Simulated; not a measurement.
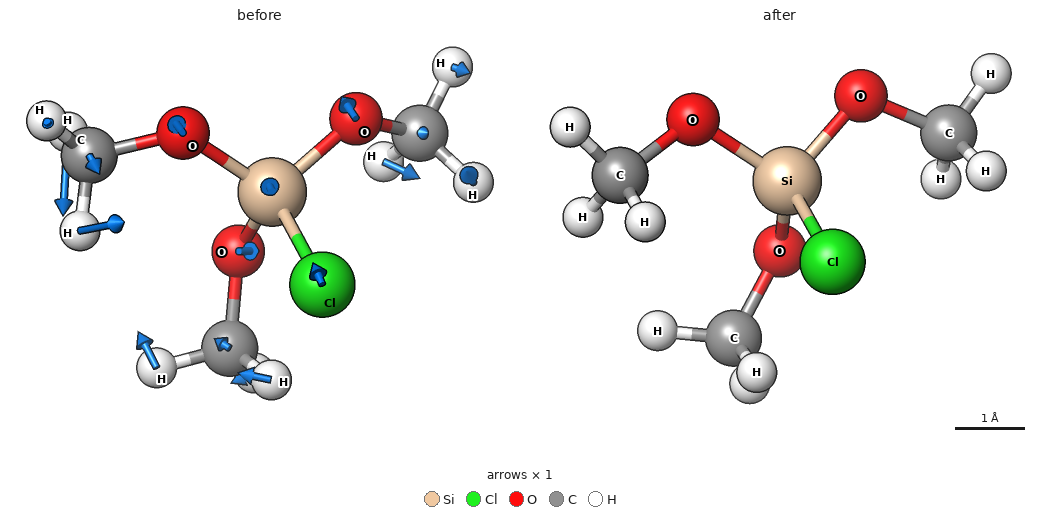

The structure of C₃H₉ClO₃Si before (left) and after (right) a relaxation, at one scale. The blue arrows give the displacements, at their true length.

Style: ball-and-stick. Shown at a tilt.

The run prepares the start of a later molecular dynamics calculation, from a guessed geometry.

The calculation used RKS r2SCAN/STO-3G. Set-up: no spin polarisation; force threshold 0.02 eV/Å; at most 40 steps.

Q: Summarise the run.

A: Over 19 geometry steps the energy falls by 0.726 eV. Largest force component: 2.8 eV/Å at the start, 0.011 eV/Å at the end. The largest move after the best rigid fit is that of an H atom, 1.32 Å. Largest moves by element: H 1.32 Å, O 0.67 Å, Si 0.47 Å, Cl 0.43 Å, C 0.38 Å. Among the contacts that change: C–O 1.420 → 1.467 Å, O–Si 1.679 → 1.700 Å, Cl–Si 2.130 → 2.150 Å. Bond angles that change, for instance: Si–O–C 125.0° → 111.2°, Si–O–C 125.0° → 113.5°, Si–O–C 125.0° → 114.6°. Among other motions, groups turn about O–Si by about 45°, O–Si by about 35°, O–Si by about 25°.

Limits of the set-up: STO-3G is a minimal basis, so the numbers are rough.

Cost: the r2SCAN/STO-3G relaxation behind this (17 atoms in its input) took 2.7 min of wall time on one thread of Arm Neoverse V2, with a peak memory of 0.2 GiB. Command: `dft run input.yaml --threads 1 --pin off --max-ram 2048MiB --backend cpu --events-out ev --progress --plain --runs-dir out`. The host was shared with other jobs. The program was a development build.
